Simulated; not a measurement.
C2H7BSi (SMILES [SiH3]B1CC1)

```xyz
11

Si   -0.9151    1.5262   -0.7988
B     0.0009   -0.0105    0.0549
C     0.3014   -0.9261    1.2458
C     0.9710   -1.1896   -0.0965
H    -1.7667    1.0097   -1.9082
H    -1.7772    2.3200    0.1174
H     0.1032    2.4399   -1.3897
H    -0.4611   -1.6220    1.5850
H     0.9141   -0.5507    2.0609
H     0.6594   -2.0627   -0.6632
H     2.0355   -0.9913   -0.1870
```

Geometry: PBE0-D4/def2-TZVP.

Computed with an electronic-structure code, RKS PBE0-D4/def2-TZVPP.

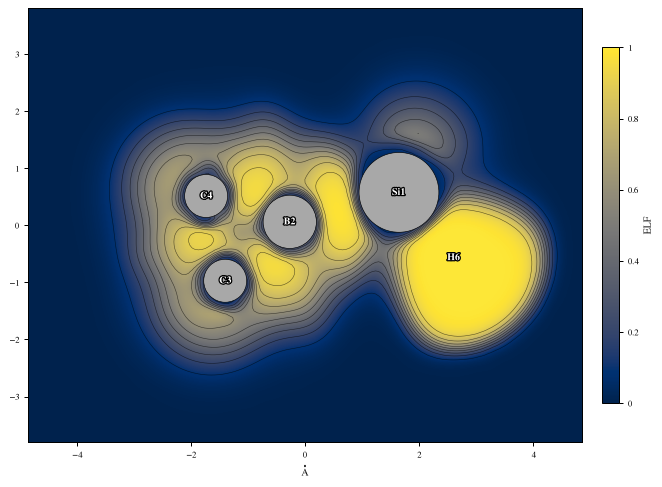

Figure 1. ELF on the plane of atoms B2, C3 and C4. Grey discs cover the atomic cores.

**What does the map show?**

- The plane passes through Si, B, C and H nuclei.
- C–C (1.52 Å): the ELF peaks at about 0.90 between the atoms, as expected for a covalent bond.
- C–B (1.53 Å): the ELF peaks at about 0.90 between the atoms, as expected for localised, covalent bonding.
- Si–B (1.98 Å): the ELF peaks at about 1 between the atoms (localised, covalent bonding).
- Si–H (1.49 Å): the ELF climbs to about 1 towards the hydrogen, as it does in any bond to H.

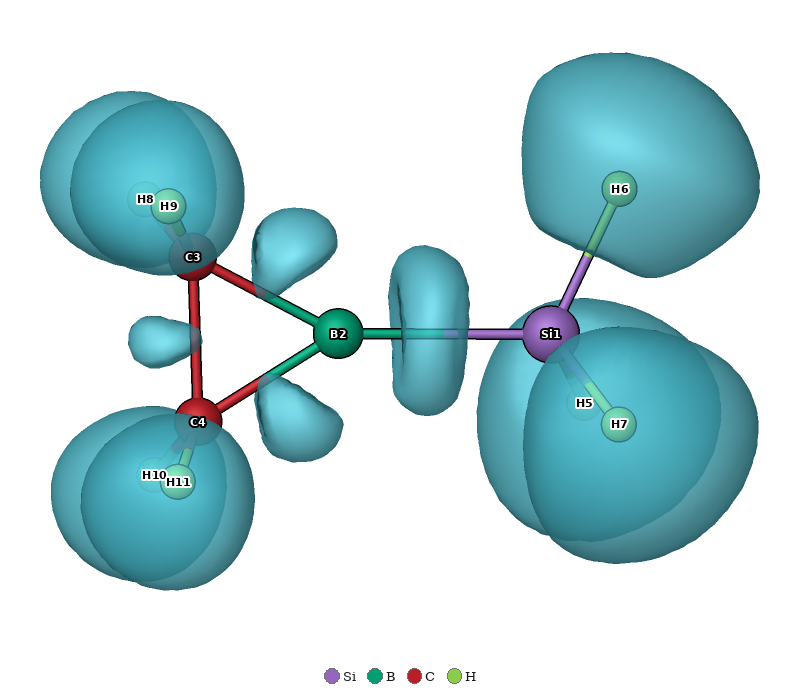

Figure 2. Isosurface of the electron localisation function at 0.85 (cyan), seen across its widest extent. Core shells and regions of very low density are left out.

**Identify the bonds, lone pairs and shells in this picture.**

At this value the surface marks out two regions between bonded B–C atoms (shared pairs), one region between bonded B–Si atoms (shared pairs), one region between bonded C–C atoms (shared pairs) and seven regions around hydrogen nuclei.

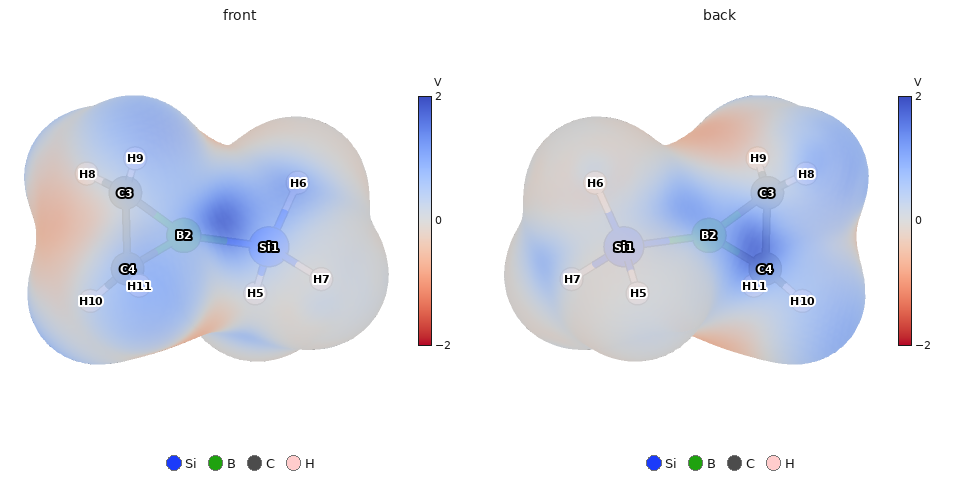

Figure 3. The electrostatic potential painted on the density surface at 0.002 e/bohr³, seen from the front and from behind; red is negative and blue positive.

**Where is the surface potential most negative and most positive?**

The most negative region (about −0.6 V) lies over C3 and C4, the most positive (about +1.6 V) over B2.

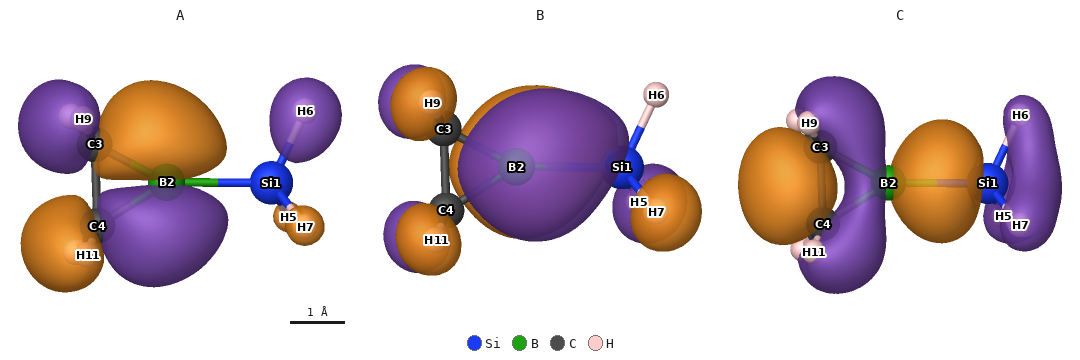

Figure 4. Three frontier orbitals at ±0.08 Å⁻³ᐟ² (orange and purple are the two phases), in no order.

**Which picture is the HOMO−1, the HOMO and the LUMO?**

C is the HOMO−1 (−7.82 eV). It lies mainly on C3 (about 25 %), C4 (about 25 %), Si1 (about 20 %) and B2 (about 20 %). A is the HOMO (−7.36 eV). It lies mainly on B2 (about 30 %), C4 (about 25 %) and C3 (about 25 %). B is the LUMO (−1.85 eV). Its weight (Hirshfeld) is mainly on B2 (about 50 %), Si1 (about 20 %), C3 (about 5 %) and C4 (about 5 %).

**What is the HOMO–LUMO gap?**

5.51 eV between the orbital energies.

Timing: the PBE0-D4/def2-TZVPP single point behind this (11 atoms in its input) took 4.2 s (wall time) on 2 threads of Arm Neoverse V1. Command: `dft run in.yaml --threads 2 --pin off --events-out ev --progress --plain --max-ram 4352MiB`. The host was shared with other jobs. The program was a development build.
